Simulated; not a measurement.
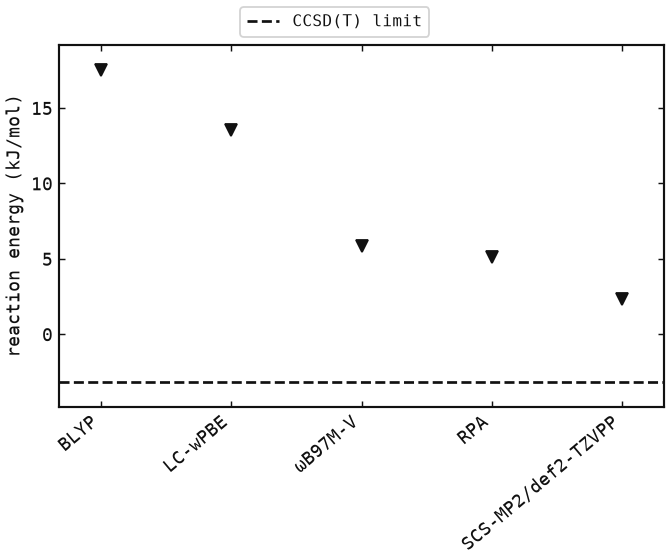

Electronic reaction energy of ScNH₃OF ([NH2][Sc]([OH])[F]) + HCl (Cl) → ScNH₃OCl ([NH2][Sc]([OH])[Cl]) + HF (F) (SMILES in brackets) at several levels (functionals in def2-TZVPP unless a basis is named), isolated molecules at PBE0-D4 triple-zeta geometries, minima by their frequencies, no zero-point or thermal terms. The line is frozen-core CCSD(T) at the basis limit (MP2 extrapolated from triple and quadruple zeta, plus CCSD(T) less MP2 in a smaller set). RPA holds a correlation term that converges slowly with the basis, so part of the distance to the limit is basis error. No dispersion term is added to BLYP and LC-wPBE. The distance of SCS-MP2/def2-TZVPP to the limit includes basis error. The limit lies 4.6 kJ/mol from CCSD(T)/def2-TZVPP, so the line itself is uncertain by a part of that.

> Which level comes closest to the line (CCSD(T) limit), and which misses most?

Closest SCS-MP2/def2-TZVPP (2.4 kJ/mol), against −3.2 kJ/mol; farthest BLYP (17.5 kJ/mol).

> Give the values.

```tsv
level	kJ/mol	less CCSD(T) limit
BLYP	17.5	20.7
LC-wPBE	13.5	16.7
ωB97M-V	5.8	9.0
RPA	5.1	8.3
SCS-MP2/def2-TZVPP	2.4	5.5
CCSD(T) limit	−3.2	0.0
```

Note: no scalar relativity up to krypton; outer-core shells are correlated without core-valence functions, which makes the correlated values less sure.
